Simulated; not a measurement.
**CH2OSSi: density, localisation and related maps**

```tsv
atom	x (Å)	y (Å)	z (Å)
Si	0.3013	1.0099	-0.3633
C	-0.0187	-0.6043	0.2379
O	0.1470	-1.3729	1.3086
S	-0.1036	-2.2748	-0.1850
H	-0.3829	1.1936	-1.6610
H	0.0569	2.0486	0.6629
```

Geometry: PBE0-D4/def2-TZVP.

These are results of RKS PBE0-D4/def2-TZVPP, not measurements.

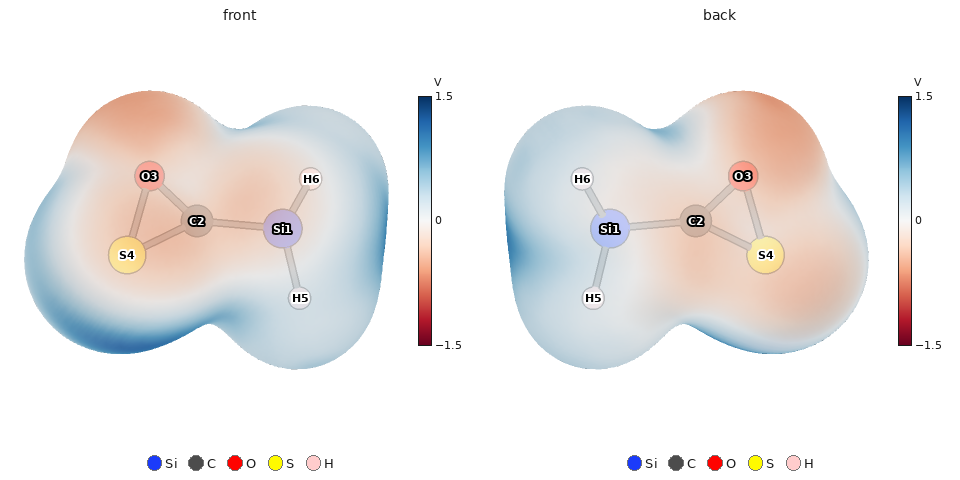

Figure 1. The electrostatic potential painted on the density surface at 0.001 e/bohr³, seen from the front and from behind; red is negative and blue positive.

> Describe the electrostatic potential map.

The most negative region (about −0.6 V, or −14 kcal/mol for a unit charge) lies over O3, the most positive (about +1.2 V, or +28 kcal/mol for a unit charge) over S4.

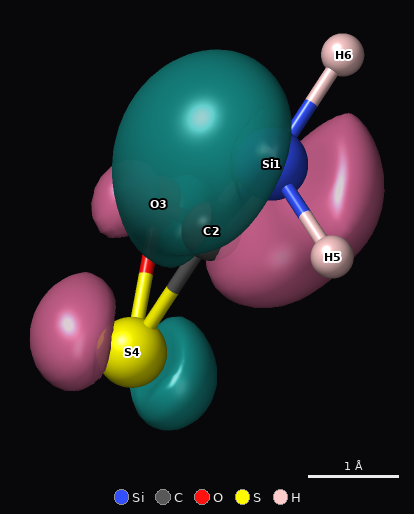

Figure 2. The HOMO at ±0.15 Å⁻³ᐟ² (teal and pink are the two phases), seen at an oblique angle.

> Where does this orbital lie, and at what energy?

By Hirshfeld shares it lies mainly on Si1 (about 50 %), C2 (about 25 %), S4 (about 15 %) and O3 (about 5 %). Its energy is −6.34 eV.

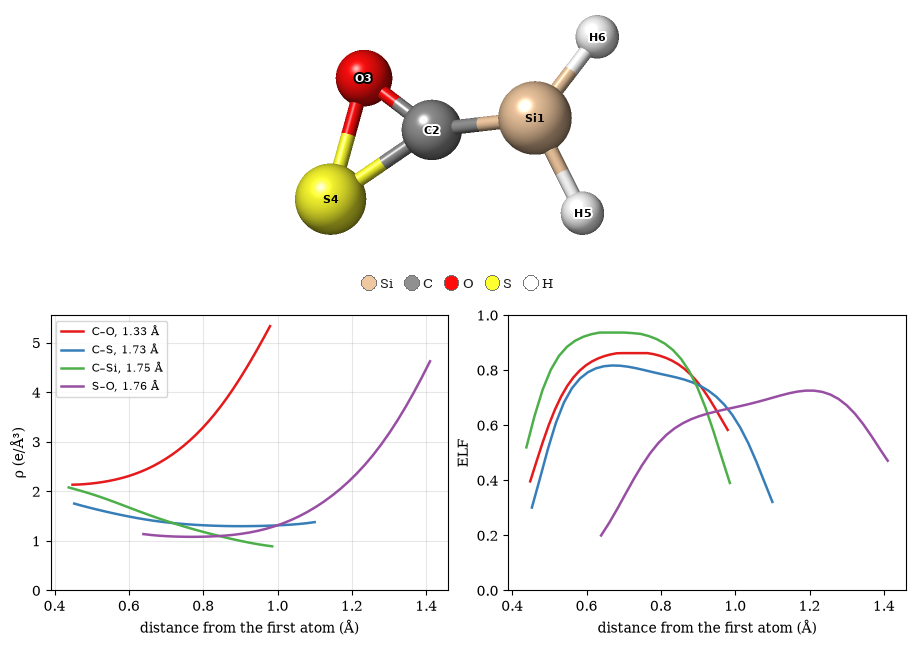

Figure 3. Electron density and ELF along straight lines between neighbouring atoms. The curves leave out the atomic cores. The structure is drawn too.

> What can be read from the curves?

C–O (1.33 Å): the density is about 2.5 e/Å³ at the midpoint; the ELF peaks at about 0.85 between the atoms: a shared but strongly polarised pair.
C–S (1.73 Å): ρ is about 1.3 e/Å³ halfway; the ELF peaks at about 0.80 between the atoms: a covalent bond.
C–Si (1.75 Å): the density is about 1 e/Å³ at the midpoint; the ELF peaks at about 0.95 between the atoms (localised, covalent bonding).
S–O (1.76 Å): ρ at the midpoint is about 1.1 e/Å³; the ELF peaks at about 0.75 between the atoms.

The PBE0-D4/def2-TZVPP run behind this (6 atoms in its input) took 2.2 s of wall time on 2 threads of Arm Neoverse V2. Command: `dft run in.yaml --threads 2 --pin off --events-out ev --progress --plain --max-ram 4352MiB`. The host was shared with other jobs. The program was a development build.
